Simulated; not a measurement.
# Electroresistance of Zr/AlN/NbC, part 5 of 8

Both polarities of the barrier in Zr/AlN/NbC, relaxed and compared. The lower electrode is Zr hcp(0001), the upper one NbC rock salt(111); the barrier is AlN wurtzite(0001) (whole bilayers). In the first transport cell, after relaxation, the nearest pair of electrode and barrier is Zr–N at 2.50 Å, at a slant, at the lower face and C–N at 2.42 Å, along the normal, at the upper one. All share a net of side 3.13 Å, which strains the lower electrode by -3.1 %, the upper one by -1.6 % and the barrier by +0.0 %, against typed lattice constants near PBE's. The first steps treat the bulk electrodes alone.

PBE DFT, plane waves, PAW files (the session's first sound run).

So far. Step 4 (Relaxing the interfaces, box 38.8 Å, polarity N face on …): The largest force component on a free atom ends at 0.018 eV/Å. At one or more of this run's solves the program warned of density in the dipole ramp over its bound, where dipole, forces and levels can be off. Step 5 (Transmission over a wide range of energy, polarity N …): At the Fermi level the transmission is 3.2e-4, as a zone mean for one spin on this coarse mesh.

## 6. Conductance, polarity N face on the lower electrode, gap between the electrodes 11.77 Å

Level of this step: PBE DFT, plane waves, PAW files; ballistic transmission by layer matching between semi-infinite leads.

The conductance needs T(E) within ten thermal energies of the Fermi level, on steps under 1.5 kT, and a finer mesh (30×30), since the current can rest on few wavevectors.

The input, input.yaml:

```yaml
crystal:
  lattice:
    - [3.13, 0.0, 0.0]
    - [-1.565, 2.7106595138, 0.0]
    - [0.0, 0.0, 70.5792563928]
  atoms:
    - { symbol: Zr, position: [0.0, 0.0, 0.0991792824] }
    - { symbol: Zr, position: [0.33333333, 0.66666667, 0.1369413823] }
    - { symbol: Zr, position: [0.0, 0.0, 0.1747034823] }
    - { symbol: Zr, position: [0.33333333, 0.66666667, 0.2124655823] }
    - { symbol: Zr, position: [0.0, 0.0, 0.2502276822] }
    - { symbol: Zr, position: [0.33333333, 0.66666667, 0.2879897822] }
    - { symbol: Zr, position: [0.0, 0.0, 0.3257518821] }
    - { symbol: Zr, position: [0.33333333, 0.66666667, 0.3635139821] }
    - { symbol: Zr, position: [0.0, 0.0, 0.4012760821] }
    - { symbol: Zr, position: [0.33333333, 0.66666667, 0.439038182] }
    - { symbol: Zr, position: [0.0, 0.0, 0.4773846849] }
    - { symbol: "N", position: [0.33333333, 0.66666667, 0.501809909] }
    - { symbol: Al, position: [0.66666667, 0.33333333, 0.5117106404] }
    - { symbol: "N", position: [0.66666667, 0.33333333, 0.5381703427] }
    - { symbol: Al, position: [0.33333333, 0.66666667, 0.5474681524] }
    - { symbol: "N", position: [0.33333333, 0.66666667, 0.5740033133] }
    - { symbol: Al, position: [0.66666667, 0.33333333, 0.5833376526] }
    - { symbol: "N", position: [0.66666667, 0.33333333, 0.6098973864] }
    - { symbol: Al, position: [0.33333333, 0.66666667, 0.6209816876] }
    - { symbol: C, position: [0.66666667, 0.33333333, 0.6441324045] }
    - { symbol: Nb, position: [0.0, 0.0, 0.6601067802] }
    - { symbol: C, position: [0.33333333, 0.66666667, 0.6786232369] }
    - { symbol: Nb, position: [0.66666667, 0.33333333, 0.6971396937] }
    - { symbol: C, position: [0.0, 0.0, 0.7156561504] }
    - { symbol: Nb, position: [0.33333333, 0.66666667, 0.7341726071] }
    - { symbol: C, position: [0.66666667, 0.33333333, 0.7526890638] }
    - { symbol: Nb, position: [0.0, 0.0, 0.7712055206] }
    - { symbol: C, position: [0.33333333, 0.66666667, 0.7897219773] }
    - { symbol: Nb, position: [0.66666667, 0.33333333, 0.808238434] }
    - { symbol: C, position: [0.0, 0.0, 0.8267548907] }
    - { symbol: Nb, position: [0.33333333, 0.66666667, 0.8452713474] }
    - { symbol: C, position: [0.66666667, 0.33333333, 0.8637878042] }
    - { symbol: Nb, position: [0.0, 0.0, 0.8823042609] }
    - { symbol: C, position: [0.33333333, 0.66666667, 0.9008207176] }
kpoints:
  mp_grid: { grid: [12, 12, 1] }
scf:
  occupations: { method: fermi_dirac, width: 0.1 }
  max_iter: 150
hamiltonian:
  xc: pbe
output:
  transmission:
    kmesh: [30, 30]
    e_range: [-0.26, 0.27]
    de: 0.0375
    leads: [[4, 6], [26, 28]]
```

Launch:

```bash
> dft run input.yaml --threads 4 --pin off --max-ram 12288MiB --backend cpu --events-out ev --progress --plain --runs-dir out
```

Numbers of over 12 decimals in the logs are rounded to 6 here.

Output:

```text
[...]
Crystal: 34 atoms, lattice volume = 598.820 Å³
Basis set: ecut = 420 eV, 11611 PW (Γ)
Bands: 178, of which v1, the nominal top of the filled ones, is band 144 counted from 1 (143 counted from 0)
Symmetry: 6 space group operations
[...]
k-points: 19 of 144 (time reversal used)
[...]
SCF iter   1: F=—  HF=-83595.991919 eV  |F-HF|=—  |Δ(HF+E_count)|=         —  Δρ=2.35e-2  dr2=1.40e3  ethr=1.77e-3  ⟨swp⟩=8.7  Hψ=15987  notcnv=0
[...]
SCF iter  12: F=-83593.507491 eV  HF=-83593.507491 eV  |F-HF|=2.30e-8  |Δ(HF+E_count)|=   2.46e-9  Δρ=1.30e-6  dr2=3.38e-8  ethr=3.48e-11  ⟨swp⟩=11.1  Hψ=8943  notcnv=0
SCF 1 converged in 12 iterations: F = -83593.507491 eV  dr2 = 3.38e-8
[...]
transmission: 616 of 6097 steps passed
transmission: 1220 of 6097 steps passed
[...]
transmission: 6097 of 6097 steps passed
SCF converged after 12 iterations
Free energy (F): -83593.507491 eV
[...]
Internal energy: -83592.837008 eV  (E = F + TS)
E sigma→0 (E₀):  -83593.172250 eV
Entropy (-TS):   -0.670483 eV (-19.720 meV/atom)
Fermi energy:    11.388672 eV
[...]
--- Band table (eV; the first three rows and the last of 19) ---
  k-point 0: bands = [... 140 lower, 11.5260, 11.5891, 11.6547, 11.6767, 11.6767, 11.7673, 11.8664, 11.9337, ... 30 higher]
  k-point 1: bands = [... 140 lower, 11.6016, 11.6214, 11.6544, 11.7318, 11.7582, 11.8301, 11.8381, 11.9696, ... 30 higher]
  k-point 2: bands = [... 140 lower, 11.2738, 11.3421, 11.3838, 11.4467, 11.5021, 11.5544, 11.6563, 11.6907, ... 30 higher]
  k-point 18: bands = [... 140 lower, 10.9264, 11.4322, 11.4639, 11.4747, 11.4849, 11.5055, 11.5259, 11.5460, ... 30 higher]
--- Transmission ---
  basis      : 73 plane waves across, 67 finite elements along
  points     : 91, standing for a mesh of 30 x 30
  filling    : by the input's occupations and mesh, since the crystals that have channels conduct as metals do. If one of these is a semiconductor, that mesh has misplaced its level
[...]
filled         : 33.8 meV under the level at which it is neutral
    channels       : 7.255556e-1 a spin
    conductance    : 6.9121e14 S/m² at 300 K; may be off by some 0.0 % by where its bands' edges are placed, 7.0 % from the k-mesh, 14.4 % from the distance to neutral
    slowest decay  : 0.0082 /Å at (0.4333, 0.0000)
[...]
filled         : 0.4 meV under the level at which it is neutral
    channels       : 1.220000e0 a spin
[...]
slowest decay  : 0.2164 /Å at (0.3333, 0.3000)
  junction   : crystal 0 to crystal 1, 19.69 to 54.31 Å
    transmission   : 4.228498e-4 a spin
    conductance    : 3.9748e11 S/m² at 300 K (4.0218e11 on every other point, 4.0037e11 on every other energy)
    error estimate : 0.7 % from the energy spacing and 2.1 % from band edges of the leads and from resonances (wavevectors taken as independent; lower de), 14.3 % from the k-mesh, 45.9 % from the steps of its leads' Hamiltonians or their offsets (lay more layers), 7.1 % from the distance to neutral
    resistance     : 2.5147e0 Ω µm² beyond half of each lead's own
```

Wall time 6.8 min (4 threads of Arm Neoverse V1, shared host); peak memory 3.2 GiB; 20 min of CPU time.

Numbers from this step:

```
transmission at the Fermi level (a spin, zone mean) : 4.23e-4
channels of the lower lead                          : 0.7256
channels of the upper lead                          : 1.22
ballistic conductance of the lower lead             : 6.91e14 S/m²
ballistic conductance of the upper lead             : 1.11e15 S/m²
junction conductance                                : 3.97e11 S/m²
error estimates by source, in the log's order       : 0.7, 2.1, 14.3, 45.9, 7.1 %
resistance-area product beyond the leads            : 2.515 Ω um²
```

One spin. Transmission, zone mean against energy, zero at the Fermi level:

```csv
energy (eV),"transmission, zone mean"
-0.260,8.7e-4
-0.223,7.8e-4
-0.185,7.0e-4
-0.147,6.8e-4
-0.110,6.0e-4
-0.072,5.0e-4
-0.035,4.7e-4
0.003,4.2e-4
0.040,3.9e-4
0.077,3.7e-4
0.115,3.5e-4
0.152,3.3e-4
0.190,3.1e-4
0.228,3.3e-4
0.265,3.1e-4
```

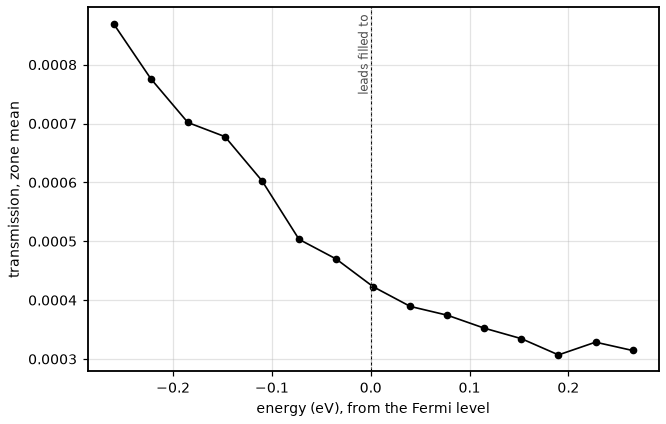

Transmission, zone mean against energy.

One spin. Open channels, zone mean against energy, zero at the Fermi level:

| energy (eV) | lower lead | upper lead |
| --- | --- | --- |
| -0.260 | 0.63 | 1.11 |
| -0.223 | 0.63 | 1.11 |
| -0.185 | 0.626 | 1.12 |
| -0.147 | 0.672 | 1.14 |
| -0.110 | 0.659 | 1.14 |
| -0.072 | 0.599 | 1.14 |
| -0.035 | 0.666 | 1.23 |
| 0.003 | 0.726 | 1.22 |
| 0.040 | 0.859 | 1.22 |
| 0.077 | 1.05 | 1.24 |
| 0.115 | 1.19 | 1.25 |
| 0.152 | 1.22 | 1.25 |
| 0.190 | 1.22 | 1.27 |
| 0.228 | 1.23 | 1.29 |
| 0.265 | 1.28 | 1.29 |

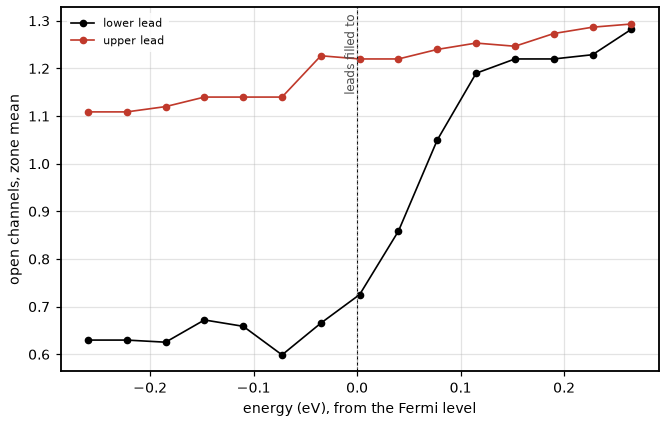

Open channels, zone mean against energy.

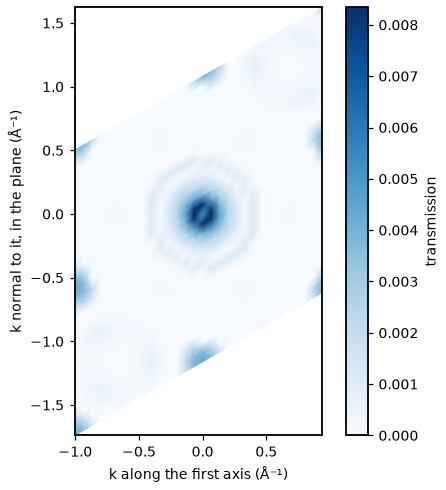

Transmission over k1 and k2. At 0.0025 eV from the Fermi level.

G = 4.0e11 S/m² (1/G = 2.52 Ω µm²). The largest error estimate is 46 %, from the leads' potential steps. In the worse lead the potential repeats within 61 meV, which the program flags as too much for a lead, so G carries that doubt. By hand, Landauer's formula with T at one energy: G = (e²/h) ΣT / A = 3.874e-5 S × 8.5e-4 / 8.484 Å² = 3.9e11 S/m², with T summed over both spins. The printed value averages T over the Fermi window and is 1.0 times this.

(Continued in part 6 of 8.)

[Logs are printed without paths, hosts, clocks, repeated set-up lines and the standing remarks that a program may print on its own settings, such as how far it seeks lower states.]

[Hosts, paths, dates, database ids (printed as entryN), source tags and the programs' standing remarks are cut or masked in the printed files.]
